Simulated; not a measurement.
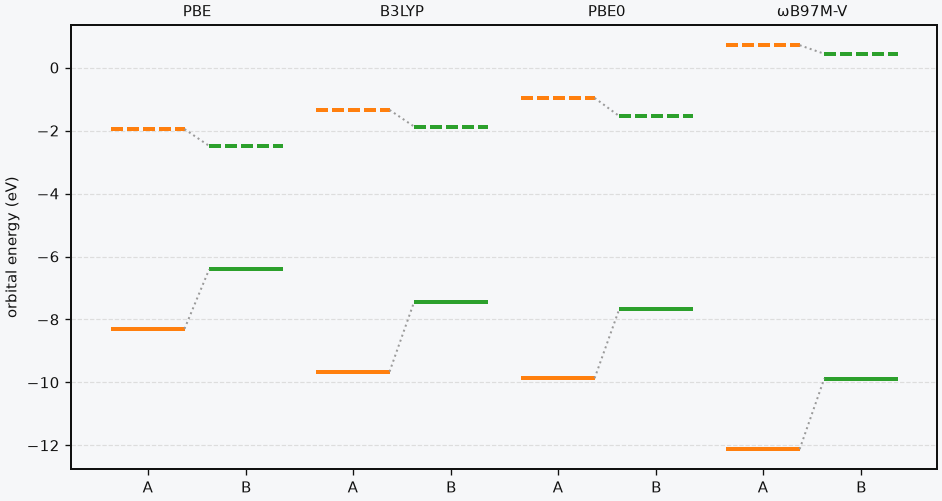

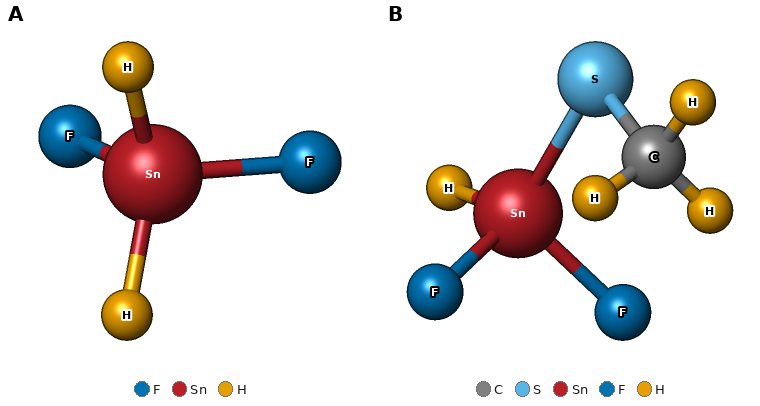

One change: A, SnH₂F₂ (SMILES [F][SnH2][F]), becomes B, CH₄F₂SSn (SMILES C[S][SnH]([F])[F]). H on Sn is replaced by CH₃S (bound through S). HOMO (solid) and LUMO (dashed) computed in def2-TZVPP at PBE0-D4/def2-TZVP geometries, both minima by their frequencies, gas phase. Empty levels above zero depend strongly on the basis.

What does the change do to HOMO and LUMO?

PBE: the HOMO rises by 1.89 eV, the LUMO falls by 0.53 eV, and the separation goes from 6.35 to 3.93 eV. B3LYP: the HOMO rises by 2.22 eV, the LUMO falls by 0.53 eV, and the separation goes from 8.31 to 5.56 eV. PBE0: the HOMO rises by 2.20 eV, the LUMO falls by 0.58 eV, and the separation goes from 8.91 to 6.13 eV. ωB97M-V: the HOMO rises by 2.24 eV, the LUMO falls by 0.27 eV, and the separation goes from 12.83 to 10.32 eV.

Do the functionals agree on the effect?

They agree on the direction for both levels; the HOMO shift lies between 1.89 and 2.24 eV and the LUMO shift between −0.58 and −0.27 eV, while the separations themselves differ by up to 6.5 eV between functionals.

Known limits of this run: core potentials past krypton; spin-orbit coupling is left out, and with Sn it can shift these values; one conformer of each flexible molecule.
